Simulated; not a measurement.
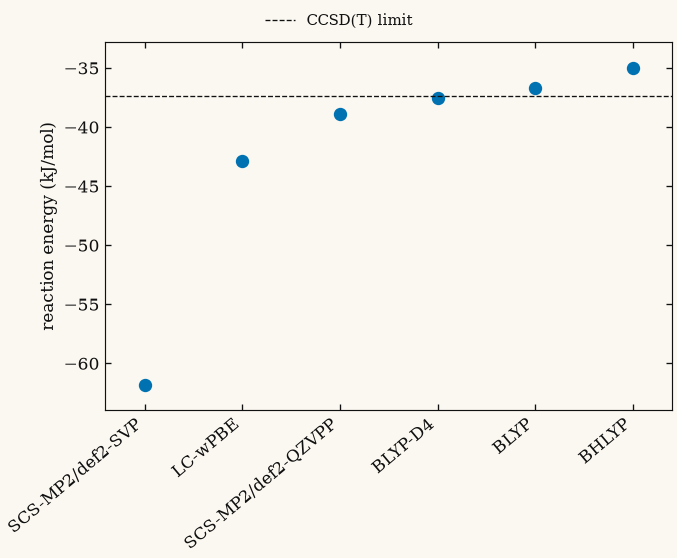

Electronic reaction energy of C₂H₆Mg (C[CH2][MgH]) + CH₅FO₂Si (CO[SiH](O)F) → CH₄MgO (C[O][MgH]) + C₂H₇FOSi (CC[SiH](O)F) (SMILES in brackets) at several levels (functionals in def2-TZVPP unless a basis is named), isolated molecules at PBE0-D4 triple-zeta geometries, minima by their frequencies, no zero-point or thermal terms. The line is frozen-core CCSD(T) at the basis limit (MP2 extrapolated from triple and quadruple zeta, plus CCSD(T) less MP2 in a smaller set). No dispersion term is added to LC-wPBE, BLYP and BHLYP. The distance of SCS-MP2/def2-SVP and SCS-MP2/def2-QZVPP to the limit includes basis error. The limit lies 5.2 kJ/mol from CCSD(T)/def2-TZVPP, so the line itself is uncertain by a part of that.

> What do zero-point energy and temperature add?

Zero-point change 1.3 kJ/mol; at 298.15 K and 1 bar the CCSD(T) limit plus thermal terms gives an enthalpy of reaction of −36.1 and a free energy of −31.9 kJ/mol (harmonic PBE0-D4 modes, ideal gas).

> Give the values.

```csv
level,kJ/mol,less CCSD(T) limit
SCS-MP2/def2-SVP,−61.8,−24.5
LC-wPBE,−42.9,−5.5
SCS-MP2/def2-QZVPP,−38.9,−1.5
BLYP-D4,−37.6,−0.2
BLYP,−36.7,0.7
BHLYP,−35.0,2.4
CCSD(T) limit,−37.4,0.0
```

Known limits of this run: outer-core shells are correlated without core-valence functions, which makes the correlated values less sure; one conformer of each flexible molecule.
